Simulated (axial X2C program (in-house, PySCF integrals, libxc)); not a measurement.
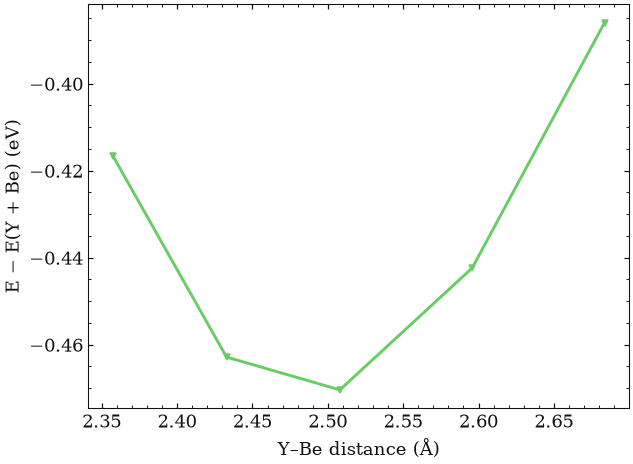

Energy at 5 bond lengths, for one set of occupations held fixed; the line joins the points. A polynomial of degree 3 through 5 points gives rₑ = 2.487 Å, ωₑ = 430.9 cm⁻¹ and Bₑ = 0.3332 cm⁻¹. The minimum lies 0.47 eV below Y + Be, each computed as one determinant at the same level.

**Relativistic diatomic calculation, with input and output: YBe**

- system: YBe, single determinant with Ω = 3/2.
- method: PBE50, two-component X2C with atomic mean-field Coulomb and Gaunt terms, Y dyall-cv3z, Be dyall-cv3z (cores contracted) (axial X2C program (in-house, PySCF integrals, libxc))

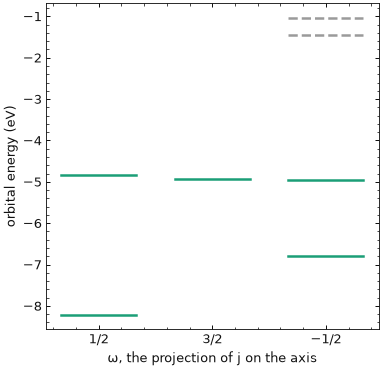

Orbital energies near the frontier at 2.51 Å, filled (solid) and empty (dashed). The highest filled spinor (1/2; 42 % Y s, 31 % Y p) lies at −4.83 eV, the lowest empty one (−1/2; 44 % Y s, 24 % Y p) at −1.44 eV.

These pictures come from the run below.

## The input
```
{"zs": [39, 4], "q": 0, "bas": ["dyall-cv3z", "dyall-cv3z"], "levels": ["PBE0", "HF", "PBE50"], "cc": true, "r0": 2.65, "thr": -2.0, "nmax": 90, "npts": 10, "nst": 2, "ntry": 6}
```

The line is the task of a batch: nuclear charges, charge, bases, the levels to run, a first guess of the distance and further settings. This report covers PBE50 with spin-orbit coupling. The log is that of the reference distance 2.508 Å.

The run was one of a batch that the task file lists, launched with:
```bash
python <driver script> task.json out
```

## Log
```
two-component X2C + atomic mean field  PBE50
basis functions 215  fitting functions 985  grid points 5084
iter        total energy     max residual
   1      -3398.093818949     1.29e-01
   2      -3398.096233166     2.04e-03
   3      -3398.096370389     6.54e-03
   4      -3398.096429463     3.40e-03
   5      -3398.096447423     5.77e-04
   6      -3398.096454149     1.13e-03
   7      -3398.096458798     6.31e-04
   8      -3398.096461660     1.35e-04
   9      -3398.096462382     1.88e-04
  10      -3398.096462724     8.68e-05
  11      -3398.096462814     1.81e-05
  12      -3398.096462838     2.14e-05
  13      -3398.096462843     8.06e-06
converged
one-electron -4758.19218160  Coulomb 1441.63339961  exact exchange -55.56919266  xc functional -57.42310792  nuclear repulsion 32.91532891  atomic mean-field constant -1.46070918
```

## The points of the curve

| R (Å) | E (hartree) | dipole (D; origin at the first atom, positive when the second is positive) | highest filled (eV) | lowest empty (eV) |
| --- | --- | --- | --- | --- |
| 2.357 | −3398.094488 | −1.95 | −4.77 | −1.41 |
| 2.433 | −3398.096186 | −2.03 | −4.80 | −1.43 |
| 2.508 | −3398.096463 | −2.10 | −4.83 | −1.44 |
| 2.596 | −3398.095433 | −2.18 | −4.81 | −1.45 |
| 2.684 | −3398.093361 | −2.23 | −4.70 | −1.45 |

## Summary

```tsv
quantity	value
outcome	converged
bond length rₑ	2.487 Å
ωₑ	430.9 cm⁻¹
energy at the minimum	−3398.09651 hartree
depth below the fragments	0.47 eV
hardware	1 thread of Arm Neoverse V2, 24 GiB of memory available, shared host
wall time	13 s
peak memory	0.85 GiB
```

## Remarks

To bear in mind: 5 of the 10 points asked for were kept.
